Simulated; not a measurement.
## Electronic structure of C$_{3}$H$_{8}$BrNSi$_{2}$ in real space

Input file:

```
crystal:
  periodic: [false, false, false]
  atoms:
    - {symbol: C, position_ang: [1.236298, -2.479931, 0.295483]}
    - {symbol: C, position_ang: [0.826068, -1.352289, -0.521344]}
    - {symbol: C, position_ang: [0.079860, 0.047858, 2.163419]}
    - {symbol: Br, position_ang: [-2.734790, -1.111333, 0.637390]}
    - {symbol: N, position_ang: [1.559473, -3.341103, 1.023813]}
    - {symbol: Si, position_ang: [0.928165, 0.280672, 0.487925]}
    - {symbol: Si, position_ang: [-1.791190, 0.221890, 2.194817]}
    - {symbol: H, position_ang: [-0.224079, -1.493546, -0.854004]}
    - {symbol: H, position_ang: [1.466427, -1.269259, -1.424326]}
    - {symbol: H, position_ang: [2.379243, 0.620150, 0.682404]}
    - {symbol: H, position_ang: [0.271047, 1.365440, -0.321112]}
    - {symbol: H, position_ang: [0.371765, -0.949224, 2.560305]}
    - {symbol: H, position_ang: [0.479251, 0.807430, 2.872370]}
    - {symbol: H, position_ang: [-2.192329, 1.630559, 1.864407]}
    - {symbol: H, position_ang: [-2.368457, -0.176091, 3.521625]}
basis:
  gaussian:
    orbitals: def2-SVPD
hamiltonian:
  xc: {name: PBE0}
output: {forces: true, orbitals: {seedname: orbitals}}
```

Command:

```sh
dft run input.yaml --threads 4 --pin off --max-ram 7830MiB --events-out events.jsonl --progress --plain --runs-dir runs
```

Geometry: PBE-D3(BJ)/def2-SVP.

Computed with an electronic-structure code, isolated molecule in a Gaussian basis; Kohn-Sham density functional theory, functional PBE0.

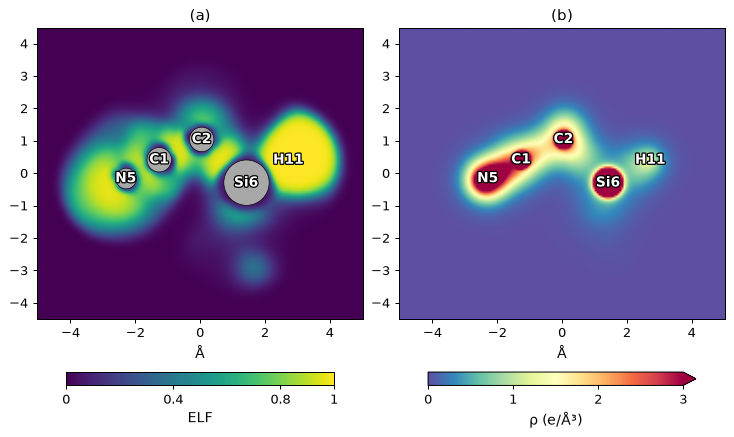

Figure 1. (a) electron localisation function; (b) total electron density on the plane of atoms C1, C2 and Si6. Grey discs cover the atomic cores in the ELF map.

Q: What do the fields say about this system?

A:
- Atoms in the plane: C, N, Si and H.
- C–N (1.17 Å): ρ at the midpoint is about 3.3 e/Å³; the ELF peaks at about 0.85 between the atoms: a short, multiple covalent bond.
- C–C (1.45 Å): the density is about 1.8 e/Å³ at the midpoint; the ELF peaks at about 0.95 between the atoms: localised, covalent bonding.
- C–Si (1.92 Å): ρ is about 0.88 e/Å³ halfway; the ELF peaks at about 0.95 between the atoms (localised, covalent bonding).
- Si–H (1.50 Å): ρ at the midpoint is about 0.76 e/Å³; the ELF climbs to about 1 towards the hydrogen, as it does in any bond to H.
- The ELF also peaks beside N5, away from the bonds: lone-pair regions.

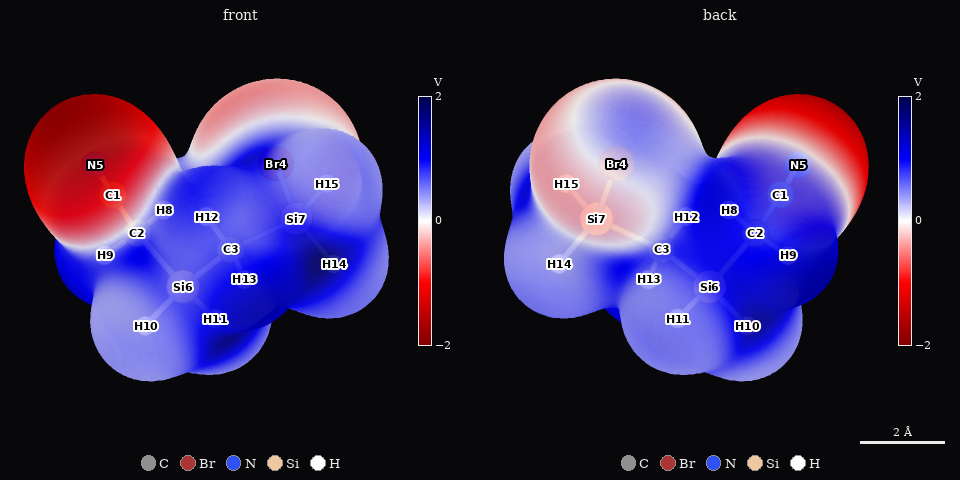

Figure 2. The molecular electrostatic potential painted on the density surface at 0.002 e/bohr³, seen from the front and from behind; red is negative and blue positive.

Q: Where is the surface potential most negative and most positive?

A: The most negative region (about −1.8 V, or −42 kcal/mol for a unit charge) lies over N5, the most positive (about +1.7 V, or +39 kcal/mol for a unit charge) over Si7. Br4 shows a σ-hole: about +0.5 V, or +12 kcal/mol for a unit charge at the tip opposite its bond, against about −0.2 V on its flanks. N5 is a likely acceptor of a hydrogen bond.

Q: How polar is the molecule by this calculation?

A: Its dipole moment is 3.84 D.

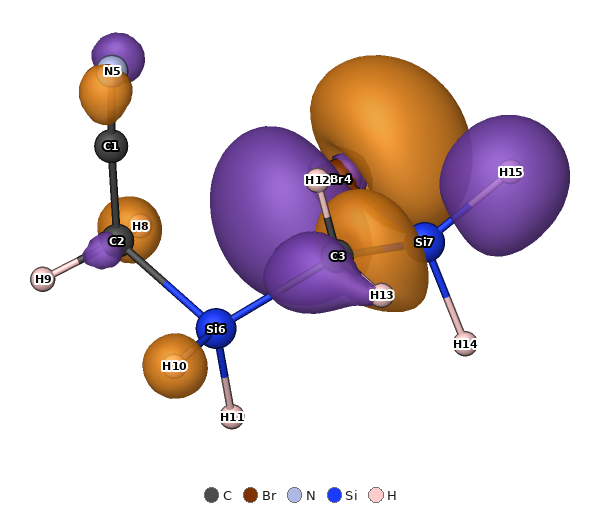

Figure 3. The HOMO−1 at ±0.1 Å⁻³ᐟ² (orange and purple are the two phases), seen at a tilt.

Q: What is the character of this orbital?

A: It lies mainly on Br4 (about 65 %), Si7 (about 10 %), H15 (about 5 %) and C3 (about 5 %); largely a lone pair of Br4. Its energy is −8.57 eV.

Timing: the run behind this (15 atoms in its input) took 10 s of wall time on 4 threads of Arm Neoverse V1. The host was shared, so the time is rough. The program was a development build.
